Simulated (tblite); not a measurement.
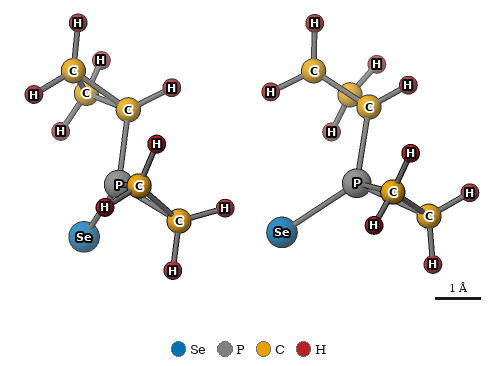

Two geometries of C₅H₉PSe, drawn at one scale. One is the start of a relaxation, the other its converged end. The picture is a ball-and-stick view, seen from a free direction.

All numbers below come from GFN2-xTB geometry optimisation, gas phase (tblite 0.8.0). 

Which of the two is the end point?

Answer. The right one is the relaxed one. The atom that moves furthest after the best rigid fit is the Se atom (1.43 Å). By element the largest moves are Se 1.43 Å, H 0.64 Å, C 0.36 Å, P 0.30 Å. Near-neighbour distances that change, for instance: P–Se 1.927 → 2.092 Å, C–C 1.494 → 1.541 Å, C–C 1.531 → 1.489 Å, C–H 1.122 → 1.082 Å. Bond angles that change, for instance: Se–P–C 139.2° → 124.4°, Se–P–C 110.8° → 124.3°, C–P–C 120.4° → 108.7°. After 105 geometry steps the energy has fallen by 1.289 eV.

Run time: the GFN2-xTB geometry optimisation behind this (16 atoms in its input) took 0.58 s on one thread of Arm Neoverse V2, with a peak memory of 0.18 GiB. The host was shared, so the time is rough.
